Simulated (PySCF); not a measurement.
# H₃S₃Tl (Tl(SH)3): what the fields show

Input file:

```
mol = gto.M(atom='''
Tl    -0.00000     0.00000     0.52741
S      2.40676    -0.51604     0.52705
H      2.75854     0.78961     0.53115
S     -0.75647     2.34233     0.52705
H     -2.06309     1.99416     0.53115
S     -1.65028    -1.82629     0.52705
H     -0.69545    -2.78376     0.53115''',
    basis={'Tl': 'def2-SVP', 'S': 'def2-SVP', 'H': 'def2-SVP'},
    ecp={'Tl': 'def2-SVP'},
    charge=0, spin=0)
mf = dft.RKS(mol, xc='PBE0')
mf.grids.atom_grid = (75, 302)  # f atoms: at least (60, 302), unpruned
mf = mf.density_fit()  # Tl def2-universal-JKFIT, S def2-universal-JKFIT, H def2-universal-JKFIT
mf.conv_tol = 1e-09; mf.max_cycle = 55
mf.kernel(dm0)
```

Command:

```sh
OMP_NUM_THREADS=2 python run.py
```

Core potentials replace the inner electrons of Tl.

Level of theory: RKS PBE0, Tl def2-SVP with ECP60, S def2-SVP, H def2-SVP; non-relativistic Hamiltonian with scalar-relativistic core potentials where named; density fitting in PySCF.

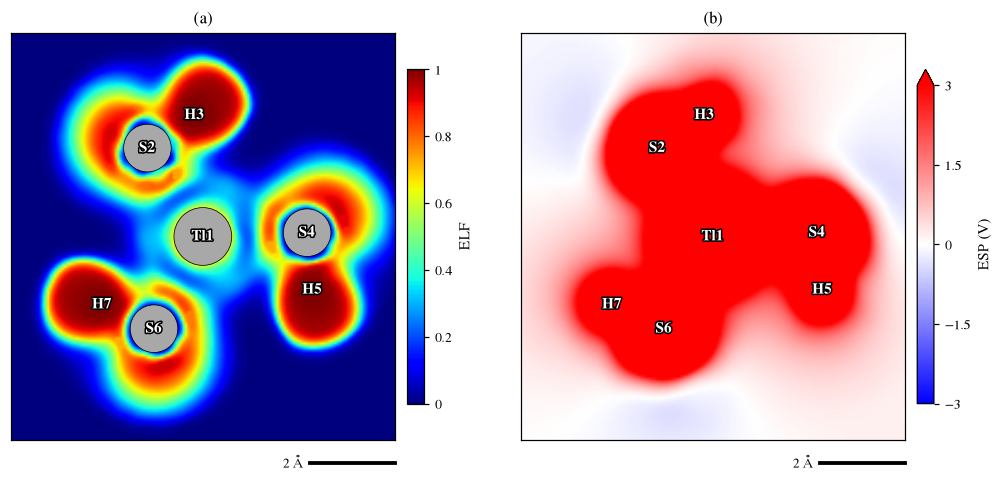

Figure 1. (a) ELF; (b) electrostatic potential on the molecular plane. Grey discs cover the atomic cores in the ELF map.

Read the bonding off the picture.

- Atoms in the plane: Tl, S and H.
- Tl–S (2.46 Å): the ELF peaks at about 0.80 in the valence shell of S, 0.9 Å from its nucleus, and drops to about 0.20 between the two atoms.
- S–H (1.35 Å): the ELF climbs to about 1 towards the hydrogen, as it does in any bond to H.
- The ELF also peaks beside S6, S4 and S2, away from the bonds: lone-pair regions.
- In this plane, outside the dense part of the molecule, the potential is most negative (−0.4 V) near S2, S4 and S6.

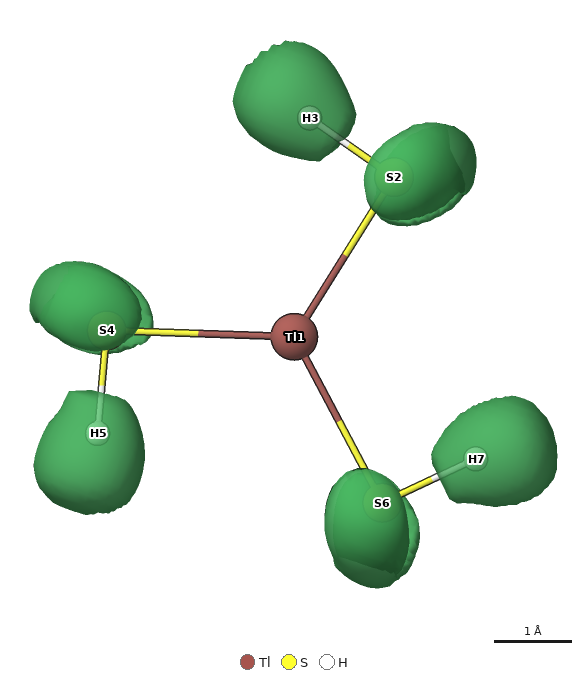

Figure 2. Isosurface of the ELF at 0.9 (green), seen at a tilt. Core shells and regions of very low density are left out.

Identify the bonds, lone pairs and shells in this picture.

The surface consists of three regions around hydrogen nuclei and three regions wrapped around S (the valence shell of each).

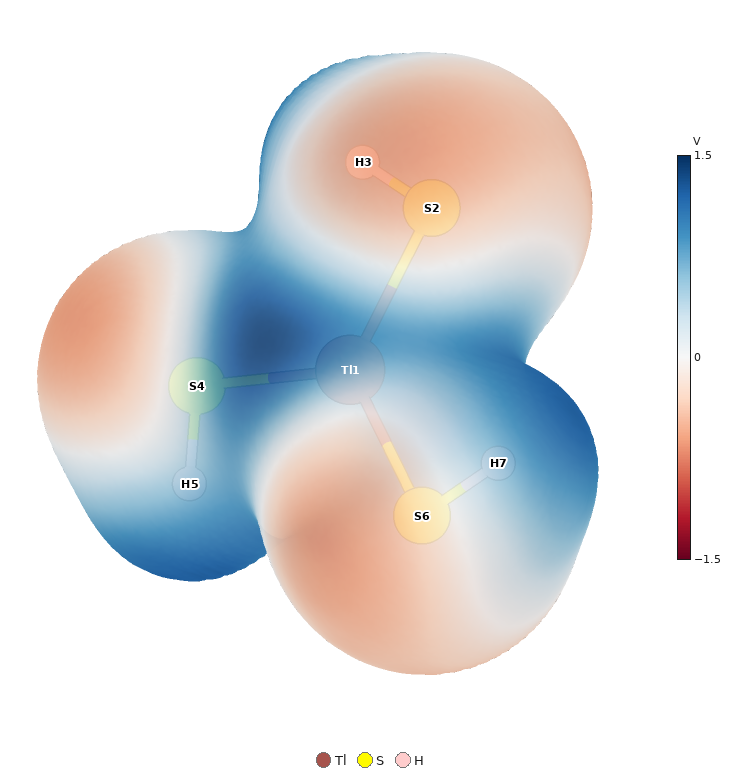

Figure 3. The molecular electrostatic potential painted on the density surface at 0.001 e/bohr³, seen at a tilt; red is negative and blue positive.

Where is the surface potential most negative and most positive?

The most negative region (about −0.6 V) lies over S2, S4 and S6, the most positive (about +1.3 V) over Tl1.

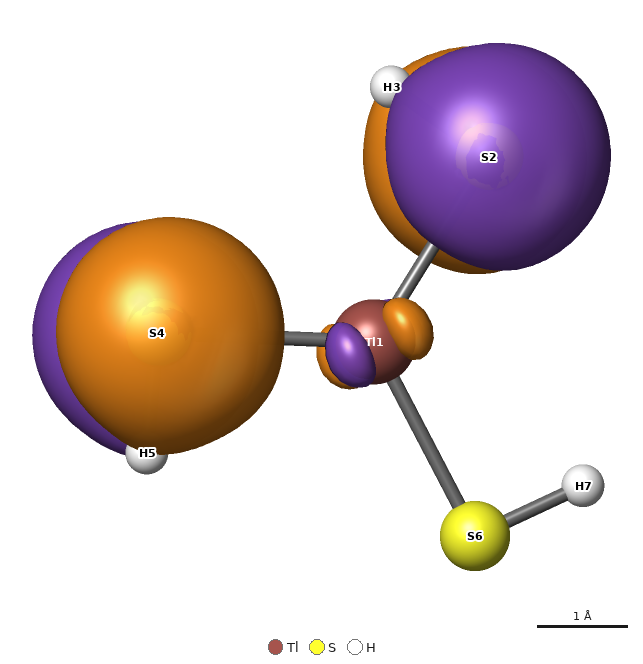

Figure 4. The HOMO at ±0.08 Å⁻³ᐟ² (orange and purple are the two phases), seen at an oblique angle.

Where does this orbital lie, and at what energy?

It lies mainly on S2 (about 45 %) and S4 (about 45 %); it changes sign across the molecular plane (π type). It is one of a degenerate set, so its orientation is arbitrary. Its energy is −7.41 eV.

The PySCF run behind this (7 atoms in its input) needed 9.7 s of wall time on 2 threads of Arm Neoverse V2. The host was shared with other jobs, which can slow a run.
